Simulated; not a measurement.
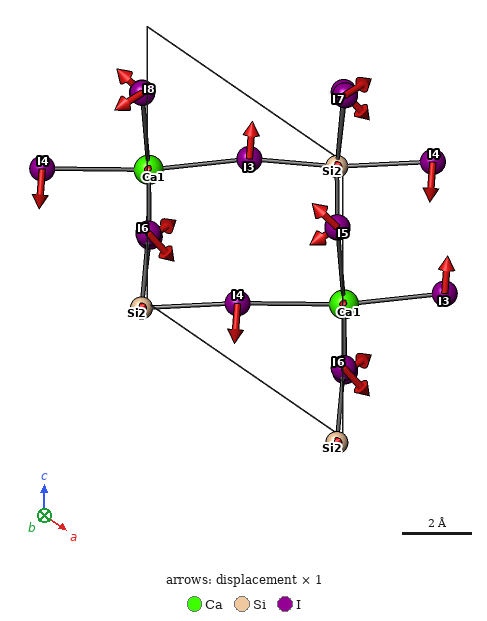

A relaxation of crystalline CaSiI$_{6}$ (built on the MgZrF6-225 type type). The starting structure is drawn; red arrows show the displacements (the part carried along by the change of the cell is left out), at their true length.

Style: ball-and-stick. Shown: the cell of the calculation, reduced to other axes, along the b axis. Lengths and directions refer to the drawn axes.

Case: shaken.

Computed with DFT, PBEsol, plane waves, PAW. Settings: plane-wave cutoff 420 eV; k-point mesh 4 × 4 × 4; occupations fermi dirac; smearing width 0.05 eV; no spin polarisation; cell and atoms relaxed; force threshold 0.01 eV/Å; at most 120 steps.

### Which element moves most?

Iodine: up to 1.27 Å, against 0.21 Å for silicon.

### What happened in the run?

The energy falls by 1.928 eV per cell of the calculation in 12 accepted moves (14 points after the start). Largest force component: 2.4 eV/Å at the start, 0.0038 eV/Å at the end. Pressure: 1.04 GPa at the start and −0.01 GPa at the end. The line search rejected the trial step at point 12 of the run, counted from 0. The SCF was repeated once at an unchanged geometry on a basis and grid sized afresh for the cell, which shifted the energy by 5.9 meV per cell of the calculation at most. The atom that moves furthest relative to the cell is I6 (1.27 Å along [3 3 −1]). Largest moves by element: I 1.27 Å, Si 0.21 Å, Ca 0.17 Å. Cell: a 8.010 → 7.714 Å (−3.7 %), b 8.066 → 7.734 Å (−4.1 %), c 8.094 → 7.069 Å (−12.7 %), α 90.1° → 89.9°, β 119.5° → 117.2°, γ 119.7° → 125.6°. Volume −24.0 %. Near-neighbour distances that change, for instance: Ca1–I7 2.778 → 3.126 Å, Si2–I8 2.329 → 2.673 Å, Si2–I7 2.968 → 2.673 Å, Ca1–I8 3.389 → 3.126 Å. Bond angles that change, for instance: Ca1–I7–Si2 174.7° → 128.9°, Ca1–I4–Si2 173.6° → 128.8°, Ca1–I8–Si2 171.2° → 128.9°. Within 0.06 Å the space group is P1 at the start and R-3 at the end; at a tighter tolerance it can be lower.

The PBEsol relaxation behind this (8 atoms in its input) took 5.8 min of wall time on 4 threads of Arm Neoverse V1, with a peak memory of 1.2 GiB. Command: `dft run input.yaml --threads 4 --pin off --max-ram 4608MiB --backend cpu --events-out ev --progress --plain --runs-dir out`. The host was shared, so the time is rough. The program was a development build.
